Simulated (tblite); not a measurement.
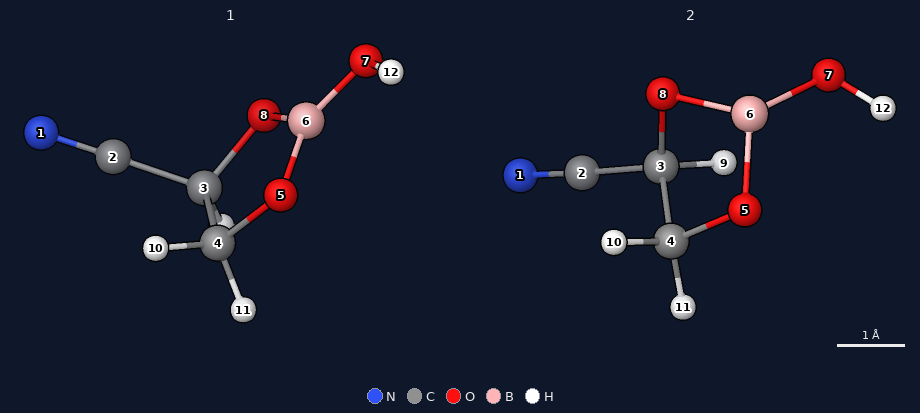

Two geometries of C3H4BNO3, drawn at one scale. One is the start of a relaxation, the other its converged end. The picture is a ball-and-stick view, seen from a free direction.

Theory: GFN2-xTB geometry optimisation, gas phase (tblite). 

Q: Which one is relaxed?

A: Structure 1 is the relaxed one. The largest move after the best rigid fit is that of O8, 1.50 Å. Largest moves by element: O 1.50 Å, H 1.40 Å, N 1.13 Å, B 0.60 Å, C 0.50 Å. Some distances before and after: B6–O7 1.471 → 1.335 Å, B6–O8 1.472 → 1.374 Å, O5–B6 1.468 → 1.383 Å, C3–C4 1.503 → 1.563 Å. Bond angles that change, for instance: C3–O8–B6 96.6° → 108.8°, O5–B6–O8 103.2° → 112.2°, O7–B6–O8 116.7° → 122.8°. Groups turn about C3–O8 by about 65°, C3–C4 by about 60°, C4–O5 by about 25°. The energy falls by 2.055 eV in 74 geometry steps.

The GFN2-xTB geometry optimisation behind this (12 atoms in its input) needed 0.37 s (wall time) on one thread of Arm Neoverse V1, with a peak memory of 0.18 GiB. The host was shared with other jobs, which can slow a run.
